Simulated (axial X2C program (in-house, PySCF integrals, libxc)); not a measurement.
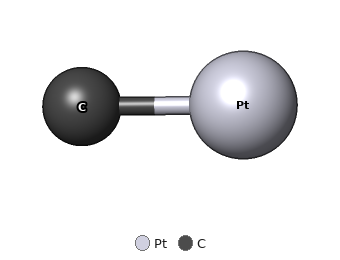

*The molecule at the reference distance of 1.709 Å.*

PtC⁻: relativistic diatomic calculation

PtC⁻, single determinant with M_S = 1/2 and |Λ| = 1. Level asked for: LDA, spin-free X2C-1e, Pt dyall-acv3z, C dyall-av3z (cores contracted) (axial X2C program (in-house, PySCF integrals, libxc)).

Outcome:

- outcome: not converged in a step after the SCF shown
- largest ⟨S²⟩ along the curve: 0.76
- hardware: 1 thread of INTEL XEON PLATINUM @ 2.30GHz (Emerald Rapids), 24 GiB of memory available, shared host
- wall time: 4.7 s
- peak memory: 0.99 GiB

What went wrong:

The SCF whose log is shown converged, but a later step did not. The run therefore gave no full result.

Input:
```
{"zs": [78, 6], "q": -1, "bas": ["dyall-acv3z", "dyall-av3z"], "levels": ["PBE0", "HF", "LDA"], "cc": true, "r0": 1.79, "thr": -2.0, "nmax": 90, "npts": 10, "nst": 2, "ntry": 6}
```

The line is the task of a batch: nuclear charges, charge, bases, the levels to run, a first guess of the distance and further settings. This report covers LDA without spin-orbit coupling. The log is that of the reference distance 1.709 Å.

The run was one of a batch that the task file lists, launched with:
```bash
python <driver script> task.json out
```

Output:
```
spin-free X2C-1e  LDA
basis functions 245  fitting functions 1212  grid points 5074
iter        total energy     max residual
   1     -18442.498648278     1.85e+00
   2     -18442.513601391     2.17e-02
   3     -18442.516816835     3.27e-01
   4     -18442.517778752     2.58e-01
   5     -18442.518199196     1.17e-01
   6     -18442.518379993     2.36e-02
   7     -18442.518411230     2.82e-02
   8     -18442.518440243     1.31e-02
   9     -18442.518484902     1.69e-02
  10     -18442.518488015     1.89e-03
  11     -18442.518488472     9.95e-04
  12     -18442.518488541     1.42e-04
  13     -18442.518488552     2.85e-05
  14     -18442.518488553     2.08e-05
  15     -18442.518488553     6.99e-07
converged
one-electron -25602.73994211  Coulomb 7370.30460742  exact exchange 0.00000000  xc functional -354.99534503  nuclear repulsion 144.91219117
```

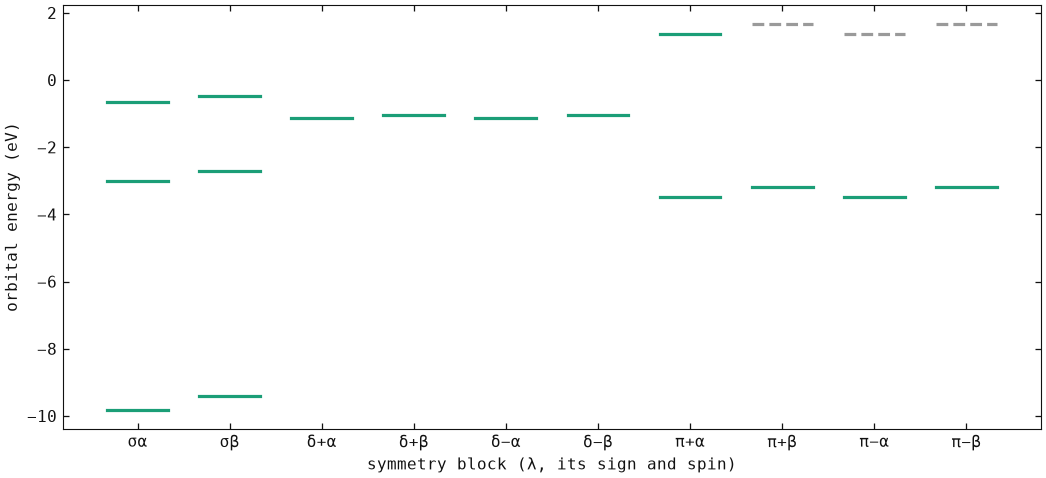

*Orbital energies near the frontier at 1.71 Å, filled (solid) and empty (dashed); a label such as π−α means λ = −1 and α spin.*

The highest filled orbital (π+α; 44 % C p, 31 % Pt p) lies at 1.36 eV, the lowest empty one (π−α; 44 % C p, 31 % Pt p) at 1.36 eV. A filled level above zero is held only by the finite basis .
